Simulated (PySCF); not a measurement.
Geometry relaxation of HF

The run: geometry relaxation of HF (hydrogen fluoride), SMILES F. Method and program: PBE0-D3(BJ)/def2-SVP geometry optimisation, gas phase (PySCF 2.14.0).

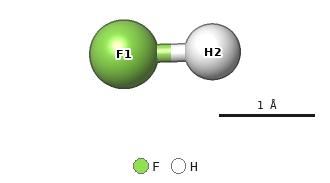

*The starting structure (ball-and-stick view, seen at a tilt; atoms are numbered from 1 in the order of the input).*

## Summary

```tsv
quantity	value
outcome	converged
total energy	−100.258481 hartree
dipole moment	1.86 D
point group	Cinfv
hardware	1 CPU thread, shared host
wall time	0.72 s
peak memory	0.23 GiB
```

## The input
```
{"job": {"xc": "PBE0", "basis": "def2-SVP", "d3": "d3bj", "grid": 1, "kind": "geom"}, "charge": 0, "multiplicity": 1}
F      0.468847    -0.005600    -0.005904
H     -0.463333     0.008136    -0.022394
```

The first line tells a small driver script what to run in PySCF; the rest is the geometry in Å.

Launched with:
```bash
OMP_NUM_THREADS=1 python <driver script> task.json out
```

## The program's output
```
step   0  E = -100.25826600  max force = 0.013727
step   1  E = -100.25847851  max force = 0.001176
step   2  E = -100.25848107  max force = 0.000073
optimisation converged
```

## Trajectory as extended XYZ (Å, eV, eV/Å), 3 frames, from step=0 to step=2
```
2
Properties=species:S:1:pos:R:3:forces:R:3 step=0 energy=-2728.16638
F     0.4688   -0.0056   -0.0059   -0.7059   0.0092  -0.0111
H    -0.4633    0.0081   -0.0224    0.7059  -0.0092   0.0111
2
Properties=species:S:1:pos:R:3:forces:R:3 step=1 energy=-2728.17216
F     0.4467   -0.0754    0.0766    0.0605  -0.0128   0.0079
H    -0.4412    0.0779   -0.1049   -0.0605   0.0128  -0.0079
2
Properties=species:S:1:pos:R:3:forces:R:3 step=2 energy=-2728.17223
F     0.4474   -0.0765    0.0748   -0.0009  -0.0016  -0.0038
H    -0.4419    0.0790   -0.1031    0.0009   0.0016   0.0038
```

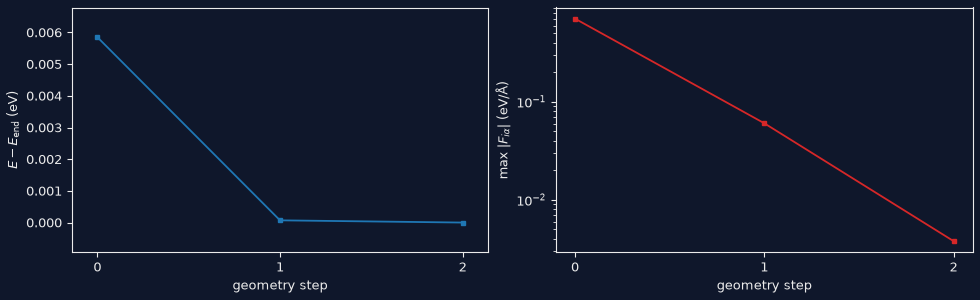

*Progress of the relaxation, step by step (steps are counted from 0).*

After 2 geometry steps the energy has fallen by 0.006 eV. Largest force component: 0.71 eV/Å at the start, 0.0038 eV/Å at the end. The largest moves after the best rigid fit, 0.006 Å, are those of F1 and H2. Largest moves by element: F 0.006 Å, H 0.006 Å. Among the contacts that change: F1–H2 0.932 → 0.920 Å. (Atoms are counted from 1 in the order of the input.)

Hardware used: one thread of AMD EPYC 7B13. The machine was shared with other jobs.
